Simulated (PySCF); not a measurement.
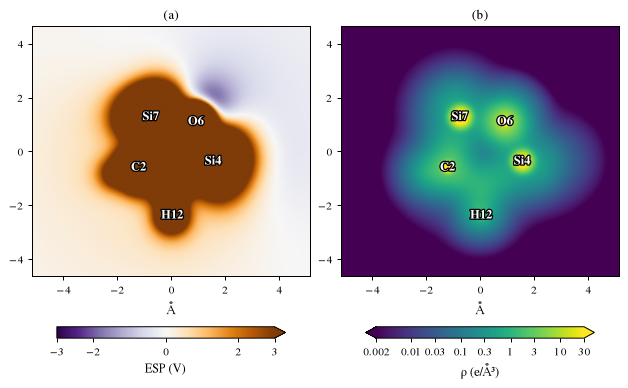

Figure 1: C$_{3}$H$_{8}$ClOSi$_{2}$ (doublet). (a) electrostatic potential; (b) electron density on the plane of atoms C2, Si7 and O6.

Geometry: GFN2-xTB.

Method: UKS B3LYP, pcH-1 on C Cl H O Si, non-relativistic, mean-field spin-orbit, GIAO (PySCF).

Input file:

```
{"job": {"kind": "epr", "basis": "pcH-1"}, "charge": 0, "multiplicity": 2}
C     -1.695635    -0.441822     0.062084
C     -0.595772     0.165291    -0.808683
C      0.679104    -0.692008    -0.742641
Si     1.707762    -0.103864     0.751086
Cl     3.680644    -0.067177     0.394073
O      1.153213     1.421208     0.847290
Si    -0.131109     1.900685    -0.092116
H     -1.369006    -0.516285     1.097845
H     -2.597706     0.165667     0.027129
H     -1.947500    -1.444061    -0.284334
H     -0.963394     0.198930    -1.838105
H      0.417919    -1.749850    -0.706042
H      1.260703    -0.549233    -1.657105
H      1.437864    -0.749279     2.026096
H     -1.041501     2.469786     0.901510
```

Command:

```sh
OMP_NUM_THREADS=1 python probes_run.py task.json out
```

### Read the bonding off the picture.

- The section cuts through C, Si, O and H sites.
- Si–O (1.63 Å): the density is about 1.2 e/Å³ at the midpoint.
- C–Si (1.93 Å): ρ is about 0.88 e/Å³ halfway.
- Outside the dense part of the molecule the potential is most negative (−1.7 V) near O6.

Run time: the PySCF run behind this (15 atoms in its input) needed 1.9 min on one thread of Arm Neoverse V1, with a peak memory of 0.97 GiB. The host was shared, so the time is rough.
